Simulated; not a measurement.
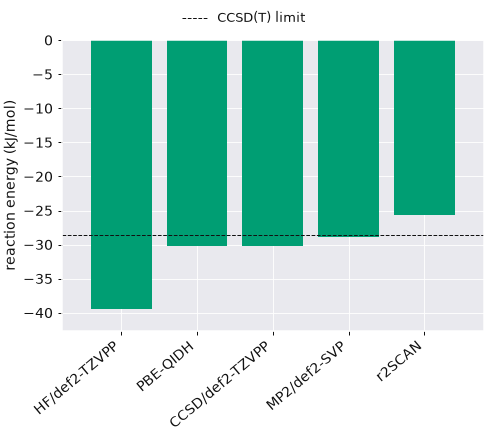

Electronic reaction energy of CH₉BN₂Si (CB[SiH](N)N) + CH₄ (C) → CH₈N₂Si (C[SiH](N)N) + CH₅B (BC) (SMILES in brackets) at several levels (functionals in def2-TZVPP unless a basis is named), isolated molecules at PBE0-D4 triple-zeta geometries, minima by their frequencies, no zero-point or thermal terms. The line is frozen-core CCSD(T) at the basis limit (MP2 extrapolated from triple and quadruple zeta, plus CCSD(T) less MP2 in a smaller set). PBE-QIDH holds a correlation term that converges slowly with the basis, so part of the distance to the limit is basis error. No dispersion term is added to PBE-QIDH. The distance of CCSD/def2-TZVPP and MP2/def2-SVP to the limit includes basis error.

Which level comes closest to the line (CCSD(T) limit), and which misses most?

Answer. Closest MP2/def2-SVP (−28.9 kJ/mol), against −28.6 kJ/mol; farthest HF/def2-TZVPP (−39.5 kJ/mol).

What range do the values span, the line included?

Answer. From −39.5 kJ/mol (HF/def2-TZVPP) to −25.6 kJ/mol (r2SCAN).

Note: one conformer of each flexible molecule.
